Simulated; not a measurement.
**What AgSbSe3 (model cell, started as cubic perovskite with Sb in the octahedra) distorts into**

Which phase does AgSbSe3 (model cell, started as cubic perovskite with Sb in the octahedra) fall into along its unstable mode, and how much energy does it gain?

Main program and level: unnamed code; DFT PBEsol, scalar-relativistic, plane waves, PAW; PAW set soft_1.

The structure was built from a prototype and need not be the compound's stable phase.

**1. The structure**

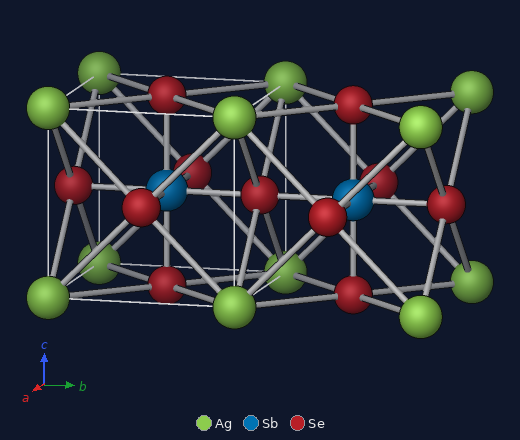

The cell as given, slightly off an axis (silver green, antimony blue, selenium red). 1×2×1 cells are drawn. Some periodic images of atoms are drawn too.

**2. The dispersion**

The cell comes from relaxations at this level that are not shown. Stability and thermal properties need the whole zone. Linear response on a 2×2×2 q mesh gives force constants as far as a supercell of that size would.

Input file input.yaml:

```yaml
crystal:
  lattice:
    - [5.2222568262, 0.0, 0.0]
    - [0.0, 5.2222568262, 0.0]
    - [0.0, 0.0, 5.2222568262]
  atoms:
    - { symbol: Ag, position: [0.0, 0.0, 0.0] }
    - { symbol: Sb, position: [0.5, 0.5, 0.5] }
    - { symbol: Se, position: [0.5, 0.5, 0.0] }
    - { symbol: Se, position: [0.5, 0.0, 0.5] }
    - { symbol: Se, position: [0.0, 0.5, 0.5] }
kpoints:
  mp_grid: { grid: [8, 8, 8] }
hamiltonian:
  xc: pbesol
  pseudopotentials: { kind: paw, paw: { folder: soft_1 }, xc_functional: pbe }
scf:
  occupations: { method: methfessel_paxton, width: 0.2 }
output:
  eigenvalues: true
phonons:
  method: dfpt
  qmesh: [2, 2, 2]
  temperatures: { t_max: 1000, t_step: 50 }
  qpath:
    path:
      - [[0.0, 0.0, 0.0], [0.0, 0.5, 0.0], [0.5, 0.5, 0.0], [0.0, 0.0, 0.0], [0.5, 0.5, 0.5], [0.0, 0.5, 0.0]]
      - [[0.5, 0.5, 0.5], [0.5, 0.5, 0.0]]
    npoints: 10
```

Launch:

```bash
$ dft run input.yaml --threads 4 --pin off --max-ram 16384MiB --backend cpu --events-out ev --progress --plain --runs-dir out
```

Numbers of over 12 decimals in the logs are rounded to 6 here.

Log:

```text
Engine: dft, aarch64-unknown-linux-gnu
Pseudopotentials: kind: paw
Pseudopotential: Ag, paw, valence charge 19, recommended cutoff 420 eV (normal), soft_1/Ag.paw
Pseudopotential: Sb, paw, valence charge 15, recommended cutoff 420 eV (normal), soft_1/Sb.paw
Pseudopotential: Se, paw, valence charge 16, recommended cutoff 420 eV (normal), soft_1/Se.paw
Functional definition: PBEsol
  exchange = pbesol_x
  correlation = pbesol_c
Crystal: 5 atoms, lattice volume = 142.421 Å³
Basis set: ecut = 420 eV, 2801 PW (Γ), exchange–correlation on 72×72×72 points (8 copies of the dense FFT grid, shifted against one another)
Bands: 50, of which v1, the nominal top of the filled ones, is band 41 counted from 1 (40 counted from 0)
Symmetry: 48 space group operations
k-points: 35 of 512
Non-local potential: Ag, projectors of the file, l = 0: 3, l = 1: 2, l = 2: 2, l = 3: 1
Non-local potential: Sb, projectors of the file, l = 0: 2, l = 1: 2, l = 2: 2, l = 3: 1
Non-local potential: Se, projectors of the file, l = 0: 2, l = 1: 2, l = 2: 3, l = 3: 1
PAW form: soft (Blöchl's): semilocal exchange-correlation on the pseudo side does not see the compensation charge
PAW frozen core: Ag, regenerated for the run's functional, and the local potential with it (the file was generated under x = pbe(κ = 0.804, μ = 0.219515), c = pbe(β = 0.066725))
PAW frozen core: Sb, regenerated for the run's functional, and the local potential with it (the file was generated under x = pbe(κ = 0.804, μ = 0.219515), c = pbe(β = 0.066725))
PAW frozen core: Se, regenerated for the run's functional, and the local potential with it (the file was generated under x = pbe(κ = 0.804, μ = 0.219515), c = pbe(β = 0.066725))
PAW one-centre angular grid: Ag, 590 points (default); XC on 64 Gauss nodes
PAW one-centre angular grid: Sb, 590 points (default); XC on 64 Gauss nodes
PAW one-centre angular grid: Se, 590 points (default); XC on 64 Gauss nodes
Initial density: superposition of atomic densities (chi_scale 0.1, normalization cell, long waves kept (reshape's long-wave potential 0.02 eV rms))
Initial wavefunctions: pseudopotential atomic-orbital guess
Functional: x = pbesol(κ = 0.804, μ = 0.123457), c = pbesol(β = 0.046)
SCF iter   1: F=—  HF=-30200.930644 eV  |F-HF|=—  |Δ(HF+E_count)|=         —  Δρ=3.66e-2  dr2=2.48e0  ethr=3.10e-3  ⟨swp⟩=6.8  Hψ=6799  notcnv=0  defer=4
preconditioner: auto → LDOS  [metal: Δε(μ)=0.023 eV  Ē_g=9.513 eV  σ=0.200 eV  W_gap=0.09  n_scr=32 (ndim 8)  ℏωp=18.1 eV  f_vac=0.053  D(μ)=4.78/eV (n_scr^D=32)  β→1.0]
SCF iter   2: F=—  HF=-30200.821935 eV  |F-HF|=—  |Δ(HF+E_count)|=   1.09e-1  S|Δr|=    0.00e0  Δρ=4.42e-2  dr2=2.30e0  ethr=3.02e-3  ⟨swp⟩=3.0  Hψ=3898  notcnv=0  defer=64
SCF iter   3: F=—  HF=-30200.163914 eV  |F-HF|=—  |Δ(HF+E_count)|=   6.58e-1  S|Δr|=    0.00e0  Δρ=2.76e-3  dr2=1.01e-2  ethr=2.80e-3  ⟨swp⟩=2.5  Hψ=3718  notcnv=0  defer=72
SCF iter   4: F=—  HF=-30200.168135 eV  |F-HF|=—  |Δ(HF+E_count)|=   4.22e-3  S|Δr|=    0.00e0  Δρ=8.22e-4  dr2=7.13e-4  ethr=1.23e-5  ⟨swp⟩=2.0  Hψ=3331  notcnv=0  defer=67
SCF iter   5: F=—  HF=-30200.169059 eV  |F-HF|=—  |Δ(HF+E_count)|=   9.24e-4  S|Δr|=    0.00e0  Δρ=2.54e-4  dr2=8.35e-5  ethr=8.69e-7  ⟨swp⟩=2.0  Hψ=2976  notcnv=0  defer=67
SCF iter   6: F=—  HF=-30200.169121 eV  |F-HF|=—  |Δ(HF+E_count)|=   6.20e-5  S|Δr|=    0.00e0  Δρ=6.10e-5  dr2=4.83e-6  ethr=1.02e-7  ⟨swp⟩=2.0  Hψ=2976  notcnv=0  defer=67
SCF iter   7: F=—  HF=-30200.169115 eV  |F-HF|=—  |Δ(HF+E_count)|=   5.68e-6  S|Δr|=    0.00e0  Δρ=1.32e-5  dr2=2.57e-7  ethr=5.89e-9  ⟨swp⟩=2.0  Hψ=2985  notcnv=0  defer=67
SCF iter   8: F=—  HF=-30200.169115 eV  |F-HF|=—  |Δ(HF+E_count)|=   2.55e-8  S|Δr|=    0.00e0  Δρ=3.76e-6  dr2=2.41e-8  ethr=3.14e-10  ⟨swp⟩=2.0  Hψ=2954  notcnv=0  defer=67
SCF iter   9: F=—  HF=-30200.169115 eV  |F-HF|=—  |Δ(HF+E_count)|=   4.06e-9  S|Δr|=    0.00e0  Δρ=7.86e-7  dr2=1.01e-9  ethr=2.94e-11  ⟨swp⟩=2.0  Hψ=2452  notcnv=0  defer=67
SCF iter  10: F=—  HF=-30200.169115 eV  |F-HF|=—  |Δ(HF+E_count)|=  6.55e-11  S|Δr|=    0.00e0  Δρ=1.26e-7  dr2=2.65e-11  ethr=1.24e-12  ⟨swp⟩=2.0  Hψ=2469  notcnv=0  defer=67
SCF iter  11: F=-30200.169115 eV  HF=-30200.169115 eV  |F-HF|=1.09e-11  |Δ(HF+E_count)|=  3.64e-12  S|Δr|=    0.00e0  Δρ=1.15e-8  dr2=1.51e-13  ethr=1.00e-12  ⟨swp⟩=13.2  Hψ=9705  notcnv=0
SCF 1 converged in 11 iterations: F = -30200.169115 eV  dr2 = 1.51e-13
  greatest PAW one-centre occupation: 1.001 electrons in one spin orbital (limit 2), on the Ag atom at site 0 (counted from 0), in its partial waves of l = 0
Initial density: read from a saved state, or passed on in memory by an earlier SCF of this step, an earlier step, the calling program or the single point that the run made first
iter 1 solved again at ethr=9.81e-8 eV; its pass at ethr=3.10e-3 eV (dr2=8.05e-5 eV) is discarded
SCF iter   1: F=—  HF=-30200.169114 eV  |F-HF|=—  |Δ(HF+E_count)|=         —  Δρ=3.85e-7  dr2=8.23e-11  ethr=9.81e-8  ⟨swp⟩=4.0  Hψ=12279  notcnv=0
eigensolver tolerance schedule: the retry pair's looser diagonalisation over-reported the residual by 977398.23 of it (diagonalisation noise at an unbounded share of the residual, at the tolerance the schedule requests for it); recorded, not acted on — ethr = c·dr2/N_el stays at c = 1.0e-1
preconditioner: auto → LDOS  [metal: Δε(μ)=0.048 eV  Ē_g=9.113 eV  σ=0.200 eV  W_gap=0.20  n_scr=32 (ndim 8)  ℏωp=18.1 eV  f_vac=0.046  D(μ)=4.44/eV (n_scr^D=26)  β→1.0]
SCF iter   2: F=—  HF=-30200.169115 eV  |F-HF|=—  |Δ(HF+E_count)|=   9.92e-7  S|Δr|=    0.00e0  Δρ=4.12e-7  dr2=1.07e-10  ethr=1.00e-12  ⟨swp⟩=4.0  Hψ=5055  notcnv=0
SCF iter   3: F=—  HF=-30200.169115 eV  |F-HF|=—  |Δ(HF+E_count)|=  7.28e-12  S|Δr|=    0.00e0  Δρ=2.03e-7  dr2=2.09e-11  ethr=1.00e-12  ⟨swp⟩=1.0  Hψ=1750  notcnv=0
SCF iter   4: F=—  HF=-30200.169115 eV  |F-HF|=—  |Δ(HF+E_count)|=  1.09e-11  S|Δr|=    0.00e0  Δρ=1.49e-7  dr2=1.20e-11  ethr=1.00e-12  ⟨swp⟩=1.0  Hψ=1750  notcnv=0
SCF iter   5: F=-30200.169115 eV  HF=-30200.169115 eV  |F-HF|=3.64e-12  |Δ(HF+E_count)|=  1.09e-11  S|Δr|=    0.00e0  Δρ=8.12e-8  dr2=3.52e-12  ethr=1.00e-12  ⟨swp⟩=5.3  Hψ=4344  notcnv=0
SCF 2 converged in 5 iterations: F = -30200.169115 eV  dr2 = 3.52e-12
phonons: the bands overlap, so this run is a metal and interpolates without the dipole-dipole term. If the crystal is really an insulator or semiconductor, its LO-TO splitting is missing
NSCF: frozen V_eff on 35 k-points
WARN: eigensolver did not converge (k=22): 1 band(s) unlocked after 20 sweeps at ethr=2.61e-12 eV (storage-precision floor; scheduled 1.00e-12 eV) (lowest unlocked band 49, counted from 0; max residual 3.42e-6 eV among the unlocked bands, 3.56e-6 eV over every band; other slots of this pass that fall short are told together in one closing line; warning suppressed until the next SCF loop or pass starts)
WARN: eigensolver did not converge in 4 slots of this pass, the one above among them; of largest residual over every band (k=30): 1 band(s) unlocked (lowest unlocked band 49, counted from 0; max residual 6.41e-6 eV among the unlocked bands, 6.41e-6 eV over every band); of lowest unlocked band (k=22): band 49
NSCF: frozen V_eff on 125 k-points
DFPT response loops at q = (0, 0, 0) (fractional): preconditioner auto → Kerker (q_TF=auto, 2.488 Å⁻¹) (partly filled bands, converged f_vac=0.046); β = 1.00, the filter's whole step (`scf.mixing.beta` (0.50) is not read by the response loops under this deck's `scf.mixing.preconditioner`; to damp them name `kerker` or `kerker_dos`, under which they read `scf.mixing.beta`, and type it under 1.00, their step now; both keys bind the ground state too); Broyden in place of MSR1
NSCF: frozen V_eff on 250 k-points
DFPT response loops at q = (0, 0, -0.5) (fractional): mixed as the last ones told, above
NSCF: frozen V_eff on 250 k-points
DFPT response loops at q = (0, -0.5, -0.5) (fractional): mixed as the last ones told, above
NSCF: frozen V_eff on 250 k-points
DFPT response loops at q = (-0.5, -0.5, -0.5) (fractional): mixed as the last ones told, above
SCF converged after 11 iterations
Stability not checked: this state was not tested for a lower state beside it, because cold or Methfessel-Paxton smearing, or corrected tetrahedra, fill the levels in a way that the test cannot read (fill_not_monotonic; see scf.lower_state_search)
Free energy (F): -30200.169115 eV
Harris-Foulkes:  -30200.169115 eV  (|F-HF|=1.09e-11)
Internal energy: -30200.159367 eV  (E = F + TS)
E sigma→0 (E₀):  -30200.166678 eV
Entropy (-TS):   -0.009748 eV (-1.950 meV/atom)
Fermi energy:    6.733969 eV
--- Per-component energies (eV) ---
  E_band       = -1813.111935
  E_kinetic    = 961.513976
  E_local      = -13037.271545  (includes V_loc(G=0)·N_el)
  E_nonlocal   = -627.731404
  E_hartree    = 6438.427740
  E_xc         = -504.430496
  E_vxc        = -555.149185  (∫ρ·V_xc dr)
  E_paw        = -14618.762950  (= ΣΔE_a)
  E_vpaw       = -1431.328778  (= ΣTr[D̂ρ^β])
  E_aug_tail   = -0.000495  (compensation charges beyond the density's cutoff)
  E_ewald      = -8815.584144
  E_core_change = 3.679951  (= ΣΔE_core)
  E_smearing   = -0.009748  (= −TS)
  E_closure    = 0.000000  (closes the sum)
  Σ components = -30200.169115   (vs F -30200.169115, Δ=0.00e0)
--- Band table (eV; the first three rows and the last of 35) ---
  k-point 0: bands = [... 37 lower, 6.0098, 6.0098, 6.0623, 6.0623, 6.0623, 7.1247, 12.1877, 12.1877, ... 5 higher]
  k-point 1: bands = [... 37 lower, 5.9101, 5.9101, 6.0450, 6.0785, 6.0785, 7.5630, 12.2167, 12.3635, ... 5 higher]
  k-point 2: bands = [... 37 lower, 5.6373, 5.6373, 6.0065, 6.1637, 6.1637, 8.3188, 11.5196, 12.2921, ... 5 higher]
  k-point 34: bands = [... 37 lower, 5.4650, 7.1491, 7.2784, 7.2784, 7.2784, 7.6196, 7.6196, 7.6196, ... 5 higher]
--- Phonons (Γ-DFPT): 4 representative perturbations + reference (Σ response iterations 12) ---
  ASR residual: 1.169e-4 → 0.000e0 eV/Å²; symmetrization residual: 2.619e-5 eV/Å²
  ASR residual per site (eV/Å²): 4.18e-5 1.16e-4 1.17e-4 1.17e-4 1.17e-4
  Γ frequencies (cm⁻¹): -97.50 -97.50 -97.50 -76.02 -76.02 -76.02 -54.47 -54.47 -54.47 0.00 0.00 0.00 181.38 181.38 181.38
--- Phonons (arbitrary-q DFPT): 4 irreducible q on the 2×2×2 mesh ---
  q = [0.0000, 0.0000, 0.0000] (star 1, of the zone-centre solve; hermiticity 7.89e-6, symmetrization 1.64e-11): -97.50 -97.50 -97.50 -76.02 -76.02 -76.02 -54.47 -54.47 -54.47 -0.00 0.00 0.00 181.38 181.38 181.38
  q = [0.0000, 0.0000, -0.5000] (star 3, 9 solved perturbations in 975 linear systems a pass and spin channel, the states on 125 of 512 k-point pairs; hermiticity 3.24e-6, symmetrization 1.18e-8): -104.12 -100.44 -92.08 -92.08 -87.60 -87.60 -55.31 -46.49 -46.49 -22.10 -22.10 154.37 185.94 185.94 191.23
  q = [0.0000, -0.5000, -0.5000] (star 3, 9 solved perturbations in 975 linear systems a pass and spin channel, the states on 125 of 512 k-point pairs; hermiticity 8.35e-6, symmetrization 2.14e-8): -106.51 -106.51 -89.45 -87.91 -87.91 -80.86 -57.02 -52.30 -52.30 16.19 155.77 155.77 185.00 189.75 202.72
  q = [-0.5000, -0.5000, -0.5000] (star 1, 4 solved perturbations in 350 linear systems a pass and spin channel, the states on 125 of 512 k-point pairs; hermiticity 5.51e-6, symmetrization 1.44e-8): -97.60 -97.60 -97.60 -93.40 -93.40 -93.40 -37.26 -37.26 -37.26 158.61 158.61 158.61 190.56 190.56 208.26
  sum rule: each row above includes the acoustic sum rule's correction from the zone centre's row sums; it moved no ω² by more than (0.63 cm⁻¹)²
  mesh force constants: q→R imaginary residual 2.60e-18; ASR residual 1.169e-4 → 0.000e0 eV/Å²; symmetrization residual 3.997e-15 eV/Å²
  interpolated dispersion: 62 rows × 15 modes
  density of states and harmonic sums: on the 12×12×12 q-mesh, interpolated from the force constants of a 2×2×2 supercell (no non-analytic term)
  largest difference from the sums on the solved wave vectors: F 1.81e-1 eV, S 2.59e-4 and C_V 7.87e-5 eV/K
  zero-point energy: 0.053103 eV/cell   skipped modes (ω ≤ 0): 787, of them read as no rigid motion or as one in doubt: 784 (9.212e0 modes/cell left out, lowest -106.51 cm⁻¹)   left out of the sums: 6.14e-1 of the cell's modes: C_V's classical limit lies that fraction below 3 k_B per atom; for a crystal, a wire or a layer, F and S can be off by more, and a phonons.interpolated_qmesh denser along its periods is the remedy for the sampling
```

The job ended after 10 min (4 threads of Arm Neoverse V1, shared host; peak memory 2.3 GiB; 39 min of CPU time).

This step gave:

* volume per atom: 28.48 Å³
* gap on the k-mesh: 0 eV
* sum-rule residual before enforcement: 1.17e-4 eV/Å²
* lowest frequency on the path: -106.5 cm⁻¹
* point group: m-3m
* highest frequency on the path or at a solved wavevector: 208.3 cm⁻¹
* highest optical mode at the zone centre (no LO-TO term): 181.4 cm⁻¹
* lowest optical zone-centre mode: -97.5 cm⁻¹
* lowest mode on the q mesh (acoustic modes at Γ apart): -106.5 cm⁻¹

Frequencies (cm⁻¹) solved at each irreducible wavevector; negative means imaginary. Frequencies by wavevector, by row:

```csv
q in reciprocal lattice units,star,mode 1,mode 2,mode 3,mode 4,mode 13,mode 14,mode 15
0 0 0,1,-97.5,-97.5,-97.5,-76,181.4,181.4,181.4
0 0 -0.5,3,-104.1,-100.4,-92.1,-92.1,185.9,185.9,191.2
0 -0.5 -0.5,3,-106.5,-106.5,-89.5,-87.9,185,189.8,202.7
-0.5 -0.5 -0.5,1,-97.6,-97.6,-97.6,-93.4,190.6,190.6,208.3
```

Interpolated from a 2×2×2 q mesh. Phonon branches along the path, in cm⁻¹:

```csv
point,branch 1,branch 2,branch 3,branch 4,branch 12,branch 13,branch 14,branch 15
Γ,-98,-98,-98,-76,0,181,181,181
X,-104,-100,-92,-92,154,186,186,191
M,-106,-106,-90,-88,156,185,190,203
Γ,-98,-98,-98,-76,0,181,181,181
R,-98,-98,-98,-93,159,191,191,208
X,-104,-100,-92,-92,154,186,186,191
jump to R,-98,-98,-98,-93,159,191,191,208
M,-106,-106,-90,-88,156,185,190,203
```

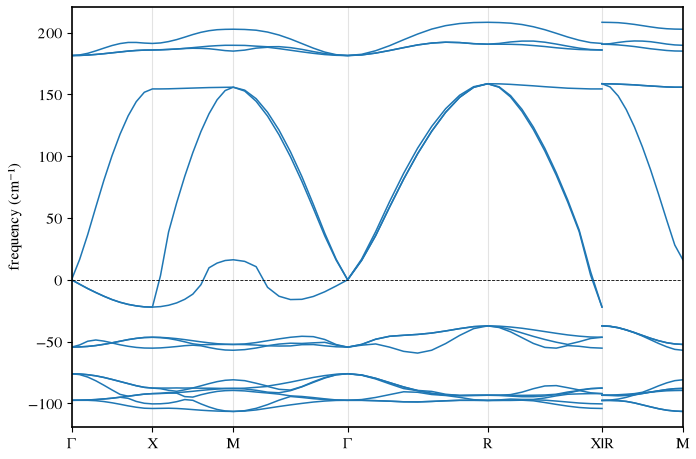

Phonon branches along the path.

Symmetry leaves 4 wavevectors to solve. The lowest mode among them, the acoustic zeros apart, lies at q = (0, -0.5, -0.5) and is imaginary, 106.5i cm⁻¹, so the energy falls along it.

**3. The mode frozen in, largest atomic shift 0 Å**

The mode followed lies at q = (0, -0.5, -0.5) with frequency 106.5i cm⁻¹ and is 2-fold degenerate, the softest among the wavevectors solved. At small amplitude the distorted cell has space group no. 51 by a symmetry search on the positions. The undistorted cell that holds it gives the zero of energy on the same k mesh.

System of this step: AgSbSe3 (model cell, started as cubic perovskite with Sb in the octahedra). The structure is cubic, space group Pm-3m (No. 221). Conventional cell: a = 5.222 Å, b = 5.222 Å, c = 5.222 Å, α = 90.00°, β = 90.00°, γ = 90.00°. Nearest to Ag lie 12 Se at 3.69 Å. Nearest to Sb lie 6 Se at 2.61 Å. Nearest to Se lie 2 Sb at 2.61 Å. Nearest to Se lie 2 Sb at 2.61 Å. Farther neighbours and most contacts between anions are not listed.

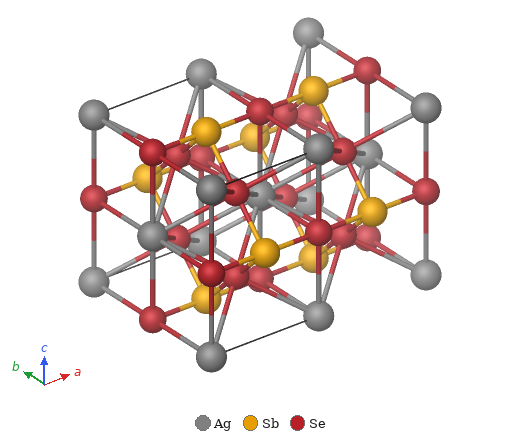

The cell of this step (silver grey, antimony orange, selenium red). 2×1×1 cells are drawn. Some periodic images of atoms are drawn too.

Input file input.yaml:

```yaml
crystal:
  lattice:
    - [-5.2222568262, 0.0, 0.0]
    - [0.0, -5.2222568262, -5.2222568262]
    - [0.0, -5.2222568262, 5.2222568262]
  atoms:
    - { symbol: Ag, position: [1.0, 0.5, 0.5] }
    - { symbol: Ag, position: [1.0, 0.0, 0.0] }
    - { symbol: Sb, position: [0.5, 0.0, 0.5] }
    - { symbol: Sb, position: [0.5, 0.5, 0.0] }
    - { symbol: Se, position: [0.5, 0.25, 0.25] }
    - { symbol: Se, position: [0.5, 0.75, 0.75] }
    - { symbol: Se, position: [0.5, 0.25, 0.75] }
    - { symbol: Se, position: [0.5, 0.75, 0.25] }
    - { symbol: Se, position: [0.0, 0.0, 0.5] }
    - { symbol: Se, position: [0.0, 0.5, 0.0] }
kpoints:
  mp_grid: { grid: [8, 6, 6] }
hamiltonian:
  xc: pbesol
  pseudopotentials: { kind: paw, paw: { folder: soft_1 }, xc_functional: pbe }
scf:
  occupations: { method: methfessel_paxton, width: 0.2 }
output:
  forces: true
  stress: true
  eigenvalues: true
```

Log:

```text
[...]
Crystal: 10 atoms, lattice volume = 284.842 Å³
Basis set: ecut = 420 eV, 5553 PW (Γ), exchange–correlation on 72×100×100 points (8 copies of the dense FFT grid, shifted against one another)
Bands: 99, of which v1, the nominal top of the filled ones, is band 82 counted from 1 (81 counted from 0)
Symmetry: 32 space group operations
[...]
k-points: 50 of 288
[...]
k-point 0: bands = [... 78 lower, 6.0097, 6.0618, 6.0618, 6.0624, 7.1256, 7.3082, 8.3201, 8.3201, ... 13 higher]
  k-point 1: bands = [... 78 lower, 5.9962, 6.0162, 6.0291, 6.1082, 7.1478, 7.2034, 7.5154, 8.8824, ... 13 higher]
  k-point 2: bands = [... 78 lower, 5.9190, 5.9223, 5.9453, 6.2168, 6.2814, 6.8587, 8.1924, 8.9821, ... 13 higher]
  k-point 49: bands = [... 78 lower, 5.6855, 5.6855, 7.3135, 7.3135, 8.3189, 8.3189, 8.3200, 8.3200, ... 13 higher]
[key lines of the parts left out:]
SCF converged after 8 iterations
Free energy (F): -60400.332827 eV
Fermi energy:    6.737386 eV
P = ⅓ Tr σ = -0.0040 GPa (-0.040 kbar)
```

Elapsed: 23 s, on 4 threads; peak memory 1.4 GiB.

This step gave:

```
pressure                         : -0.003988 GPa
energy from the undistorted cell : 0 meV/atom
```

The run ends at a pressure of 0.00 GPa.

**4. The mode frozen in, largest atomic shift 0.6 Å**

The atoms are moved along the unstable eigenvector, the largest shift by 0.6 Å, with the cell fixed.

input.yaml, the sections that differ from step 3:

```yaml
crystal:
  lattice:
    - [-5.2222568262, 0.0, 0.0]
    - [0.0, -5.2222568262, -5.2222568262]
    - [0.0, -5.2222568262, 5.2222568262]
  atoms:
    - { symbol: Ag, position: [1.0, 0.4785978852, 0.5] }
    - { symbol: Ag, position: [1.0, 0.0214021148, 0.0] }
    - { symbol: Sb, position: [0.5, -0.0101607798, 0.5] }
    - { symbol: Sb, position: [0.5, 0.5101607798, 0.0] }
    - { symbol: Se, position: [0.5, 0.25, 0.25] }
    - { symbol: Se, position: [0.5, 0.75, 0.75] }
    - { symbol: Se, position: [0.5, 0.25, 0.75] }
    - { symbol: Se, position: [0.5, 0.75, 0.25] }
    - { symbol: Se, position: [0.0, 0.0812415174, 0.5] }
    - { symbol: Se, position: [0.0, 0.4187584826, 0.0] }
# kpoints, hamiltonian, scf, output: as in step 3
```

Log:

```text
[...]
Crystal: 10 atoms, lattice volume = 284.842 Å³
Basis set: ecut = 420 eV, 5553 PW (Γ), exchange–correlation on 72×100×100 points (8 copies of the dense FFT grid, shifted against one another)
Bands: 99, of which v1, the nominal top of the filled ones, is band 82 counted from 1 (81 counted from 0)
Symmetry: 8 space group operations
[...]
k-points: 80 of 288
[...]
k-point 0: bands = [... 78 lower, 6.1145, 6.2532, 6.3731, 6.4311, 7.1328, 7.3805, 8.1652, 8.2082, ... 13 higher]
  k-point 1: bands = [... 78 lower, 6.0662, 6.2802, 6.3011, 6.3920, 7.1873, 7.4455, 7.5753, 8.7596, ... 13 higher]
  k-point 2: bands = [... 78 lower, 5.9474, 6.1200, 6.3802, 6.3883, 6.8143, 6.9591, 8.2037, 8.9974, ... 13 higher]
  k-point 79: bands = [... 78 lower, 5.8092, 5.8092, 7.0267, 7.0267, 7.8491, 7.8491, 8.5836, 8.5836, ... 13 higher]
[key lines of the parts left out:]
SCF converged after 10 iterations
Free energy (F): -60401.241631 eV
Fermi energy:    6.884364 eV
P = ⅓ Tr σ = -0.4142 GPa (-4.142 kbar)
```

Run time: 42 s. Hardware: 4 threads; peak memory 1.8 GiB; 2.8 min of CPU time.

Numbers from this step:

```yaml
pressure: -0.4142 GPa
energy_from_the_undistorted_cell: -90.85 meV/atom
```

The energy, extrapolated to zero smearing, is -90.85 meV/atom against the undistorted cell.

The run ends at a pressure of -0.41 GPa, with forces up to 0.90 eV/Å.

(Part 1 of 3 ends here.)

[Logs are printed without paths, hosts, clocks, repeated set-up lines and the standing remarks that a program may print on its own settings, such as how far it seeks lower states.]

[Hosts, paths, dates, database ids (printed as entryN), source tags and the programs' standing remarks are cut or masked in the printed files.]
